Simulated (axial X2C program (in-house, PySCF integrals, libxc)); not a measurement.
**Relativistic diatomic calculation, with input and output: TaB**

TaB, single determinant with Ω = 3. Computed at this level: HF, two-component X2C with atomic mean-field Coulomb and Gaunt terms, Ta dyall-cv3z, B dyall-v3z (cores contracted) (axial X2C program (in-house, PySCF integrals, libxc)).

**Key numbers**

| quantity | value |
| --- | --- |
| outcome | converged |
| bond length rₑ | 2.076 Å |
| ωₑ | 692.8 cm⁻¹ |
| energy at the minimum | −15623.01874 hartree |
| depth below the fragments | 1.59 eV |
| hardware | 1 thread of Arm Neoverse V1, 24 GiB of memory available, shared host |
| wall time | 20 s |
| peak memory | 0.6 GiB |

**Notes**

Hartree–Fock lacks correlation, so it usually binds too weakly. To bear in mind: 5 of the 10 points asked for were kept.

**The input**
```
{"zs": [73, 5], "q": 0, "bas": ["dyall-cv3z", "dyall-v3z"], "levels": ["PBE0", "HF", "PBEsol"], "cc": true, "r0": 2.31, "thr": -1.0, "nmax": 90, "npts": 10, "nst": 2, "ntry": 6}
```

The line is the task of a batch: nuclear charges, charge, bases, the levels to run, a first guess of the distance and further settings. This report covers HF with spin-orbit coupling. The log is that of the reference distance 2.071 Å.

Launched within a batch (the task file carries these settings):
```bash
python <driver script> task.json out
```

**The program's output**
```
two-component X2C + atomic mean field  HF
basis functions 227  fitting functions 1170  grid points 5079
iter        total energy     max residual
   1     -15622.970146435     1.03e+00
   2     -15623.013665690     2.60e-02
   3     -15623.015478835     1.48e-01
   4     -15623.018292768     2.10e-02
   5     -15623.018562524     6.17e-03
   6     -15623.018697645     9.97e-03
   7     -15623.018726646     1.61e-03
   8     -15623.018743967     2.95e-03
   9     -15623.018750824     2.12e-03
  10     -15623.018754384     4.26e-04
  11     -15623.018756113     6.33e-04
  12     -15623.018756852     5.28e-04
  13     -15623.018757126     1.50e-04
  14     -15623.018757221     7.60e-05
  15     -15623.018757244     7.01e-05
  16     -15623.018757249     1.84e-05
  17     -15623.018757252     2.13e-05
  18     -15623.018757256     4.18e-05
  19     -15623.018757258     2.90e-05
  20     -15623.018757259     6.29e-06
  21     -15623.018757259     4.30e-06
  22     -15623.018757259     5.64e-06
  23     -15623.018757259     2.52e-06
converged
one-electron -21622.53775125  Coulomb 6239.19023811  exact exchange -319.58727806  xc functional 0.00000000  nuclear repulsion 93.26397006  atomic mean-field constant -13.34793611
correlated 8  virtual 294  natural virtual 90  E(MP2) -0.145741828  MP2 remainder -0.003196635
iter   CCSD correlation   residual
   1     -0.152467686   1.22e-01
   2     -0.158176059   6.04e-02
   3     -0.160634204   3.42e-02
   4     -0.161169187   1.57e-02
   5     -0.161372717   6.51e-03
   6     -0.161381015   3.17e-03
   7     -0.161402395   1.63e-03
   8     -0.161412959   8.88e-04
   9     -0.161409473   5.40e-04
  10     -0.161412613   2.75e-04
  11     -0.161412400   1.27e-04
  12     -0.161414300   5.50e-05
  13     -0.161414230   2.88e-05
  14     -0.161414358   1.71e-05
  15     -0.161414420   1.03e-05
  16     -0.161414479   6.05e-06
  17     -0.161414554   3.09e-06
  18     -0.161414572   1.68e-06
(T) -0.010275728506253447  T1 0.0531  D1 0.0826  max T2 0.081
```

**The points of the curve**

| R (Å) | E (hartree) | dipole (D; origin at the first atom, positive when the second is positive) | highest filled (eV) | lowest empty (eV) |
| --- | --- | --- | --- | --- |
| 1.947 | −15623.011898 | −4.28 | −7.71 | −0.03 |
| 2.009 | −15623.017070 | −4.50 | −7.76 | −0.08 |
| 2.071 | −15623.018757 | −4.66 | −7.80 | −0.13 |
| 2.143 | −15623.017325 | −4.75 | −7.67 | −0.18 |
| 2.216 | −15623.013357 | −4.49 | −7.46 | −0.20 |

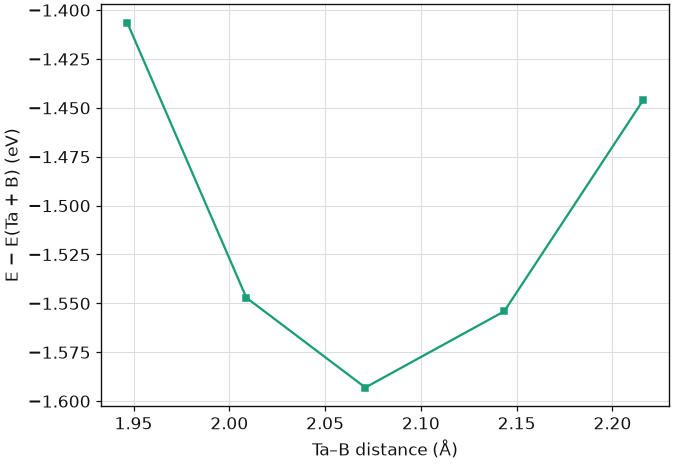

Fig. 1: Energy at 5 bond lengths, for one set of occupations held fixed; the line joins the points. A polynomial of degree 3 through 5 points gives rₑ = 2.076 Å, ωₑ = 692.8 cm⁻¹ and Bₑ = 0.3771 cm⁻¹. The minimum lies 1.59 eV below Ta + B, each computed as one determinant at the same level.

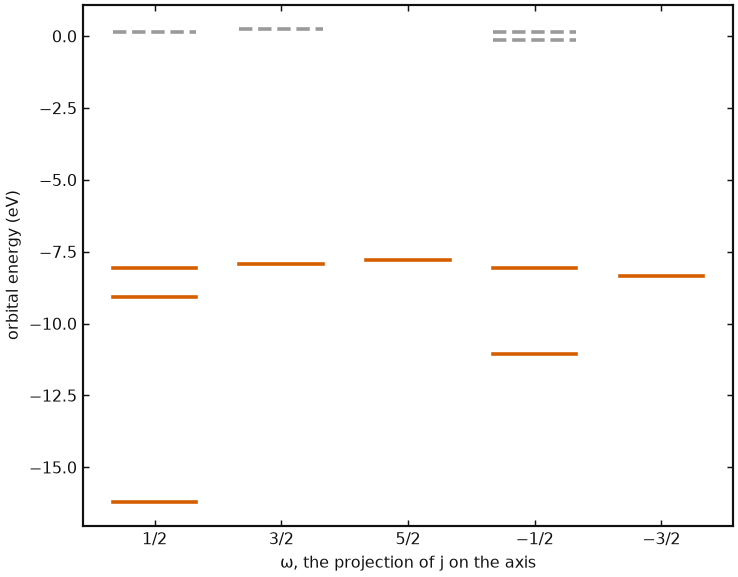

Fig. 2: Orbital energies near the frontier at 2.07 Å, filled (solid) and empty (dashed). The highest filled spinor (5/2; 99 % Ta d) lies at −7.80 eV, the lowest empty one (−1/2; 53 % Ta p, 40 % Ta s) at −0.13 eV.
